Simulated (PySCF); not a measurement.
**C₃H₇N, SMILES `CCC=N`: what the electrons do**

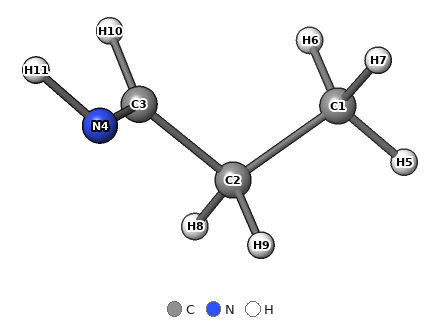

The molecule, with its atoms numbered as below. No frequency check shows the geometry to be a minimum.

Cartesian coordinates (Å):

```
C1       1.6956    0.2927    0.1976
C2       0.4980   -0.5806   -0.1703
C3      -0.7427    0.2357   -0.3150
N4      -1.7819   -0.0611    0.3191
H5       2.5949   -0.3135    0.2697
H6       1.8573    1.0611   -0.5559
H7       1.5292    0.7789    1.1560
H8       0.6931   -1.0750   -1.1264
H9       0.3289   -1.3450    0.5879
H10     -0.6492    1.0900   -1.0036
H11     -2.5856    0.5443    0.1643
```

Part 1: Bonding charge

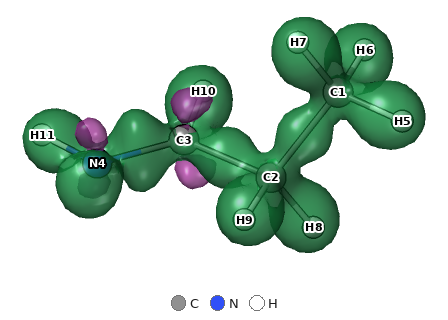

Deformation density (molecule less spherical, spin-averaged free atoms at the same positions), surfaces at ±0.15 e/Å³; green: gain, purple: loss.

Computed with PySCF, CAM-B3LYP/6-31G*, geometry: GFN2-xTB.

Question: How much density has each bond gained at its critical point, relative to the free atoms?

Answer: The five largest and four smallest: N4–H11: +0.77 e/Å³ at the bond critical point (bond length 1.02 Å, Mayer order 0.9). C3–H10: +0.67 e/Å³ at the bond critical point (bond length 1.10 Å, Mayer order 0.9). C2–H9: +0.67 e/Å³ at the bond critical point (bond length 1.09 Å, Mayer order 0.9). C3–N4: +0.65 e/Å³ at the bond critical point (bond length 1.25 Å, Mayer order 2.0). C1–H7: +0.65 e/Å³ at the bond critical point (bond length 1.09 Å, Mayer order 1.0). C1–H6: +0.64 e/Å³ at the bond critical point (bond length 1.09 Å, Mayer order 1.0). C2–H8: +0.63 e/Å³ at the bond critical point (bond length 1.09 Å, Mayer order 0.9). C2–C3: +0.53 e/Å³ at the bond critical point (bond length 1.49 Å, Mayer order 1.0). C1–C2: +0.43 e/Å³ at the bond critical point (bond length 1.53 Å, Mayer order 1.0). In all, 2.3 electrons gather in the regions of gain relative to the promolecule.

Question: Where do the Hirshfeld charges lie?

Answer: The highest Hirshfeld charge is on H11 (+0.11 e), the lowest on N4 (−0.24 e).

| atom | charge (e) |
| --- | --- |
| C1 | −0.10 |
| C2 | −0.05 |
| C3 | +0.06 |
| N4 | −0.24 |
| H5 | +0.04 |
| H6 | +0.03 |
| H7 | +0.04 |
| H8 | +0.04 |
| H9 | +0.04 |
| H10 | +0.03 |
| H11 | +0.11 |

Part 2: Local ionisation energy

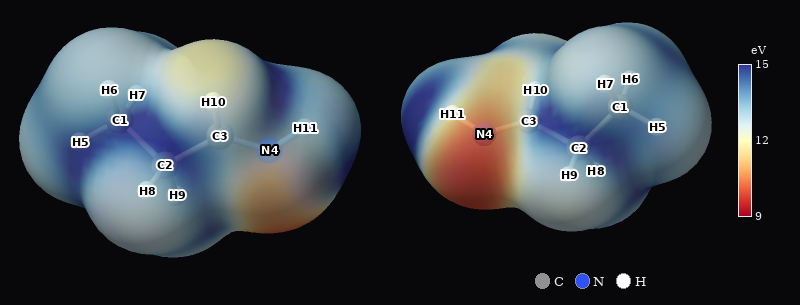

Average local ionisation energy on the surface of electron density 0.001 a.u. (back view left, front view right).

Question: Where are the most loosely bound electrons on this surface?

Answer: The lowest value is 9.5 eV, 1.9 Å from N4. Further minima include 11.9 eV, 1.4 Å from H10; 12.5 eV, 1.4 Å from H8; 13.1 eV, 1.3 Å from H11. For comparison, the highest occupied orbital lies at −8.5 eV.

Part 3: In an electric field

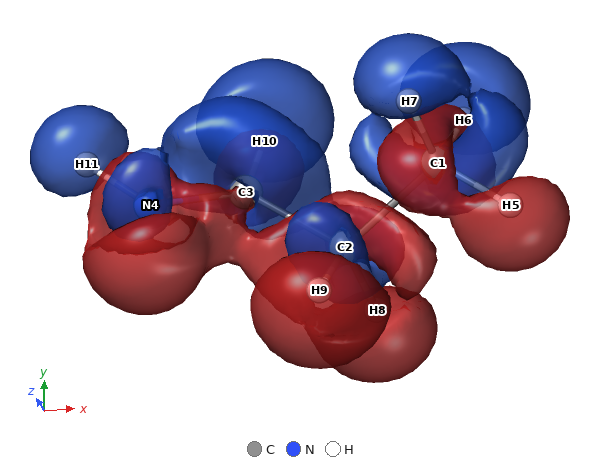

Change of the electron density in a uniform field of 0.51 V/Å, surfaces at ±0.003 e/Å³ (blue: gain, red: loss).

Level of theory: TPSS/6-31+G* (PySCF), at a geometry from GFN2-xTB. The basis has diffuse s and p functions alone, which still leaves polarisabilities too small, most of all across bonds.

Question: Along which Cartesian direction does the field point?

Answer: Along −y: electrons gather on the +y side, against the field.

Question: What dipole is induced, and what polarisability does it imply?

Answer: The induced dipole is 1.01 D (along the field); α along this axis, from the fields in both directions, is 40 bohr³ (5.9 Å³).

Question: Which atoms gain and lose the most charge?

Answer: Electrons gather most on H10 (Hirshfeld charge changes by −0.018 e) and leave H9 most (+0.016 e); 0.113 electrons are displaced in all.

Part 4: Removing or adding an electron

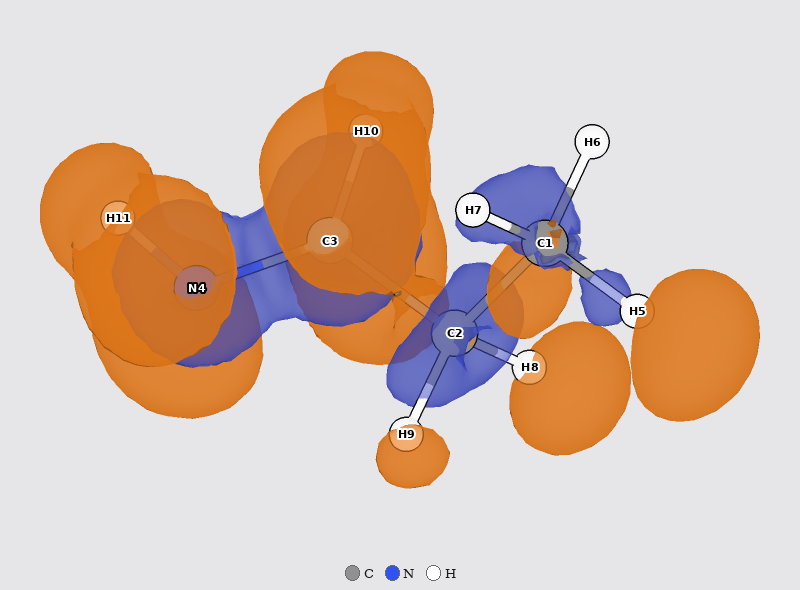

Fukui function f⁺ = ρ(N+1) − ρ(N) at fixed geometry, surfaces at ±0.02 e/Å³ (orange positive, blue negative).

Method: TPSS/def2-SVP; geometry: GFN2-xTB; program: PySCF.

Question: On which atoms does the density change most on addition of an electron?

Answer: f⁺ (Hirshfeld-condensed) is largest on N4 (0.20), C3 (0.19) and H5 (0.12); the vertical electron affinity is −2.53 eV (the stability of the anion's solution wasn't checked; negative, but this basis has no diffuse functions, so it doesn't show that the anion is unbound). Condensed values hint at sites of nucleophilic attack but needn't mark the atom that reacts. Shares this close don't rank the sites. Orbital relaxation makes it negative in places (0.19 e in all).

```tsv
atom	f⁺	charge
C1	+0.06	−0.09
C2	+0.04	−0.05
C3	+0.19	+0.06
N4	+0.20	−0.22
H5	+0.12	+0.04
H6	+0.05	+0.03
H7	+0.05	+0.03
H8	+0.08	+0.04
H9	+0.04	+0.04
H10	+0.09	+0.02
H11	+0.08	+0.10
```

Timing: 3 timed runs behind this (inputs of 11 atoms) took 8.1 s to 9.5 min of wall time each, on one thread of Arm Neoverse V1. The hosts were shared with other jobs, which can slow a run.
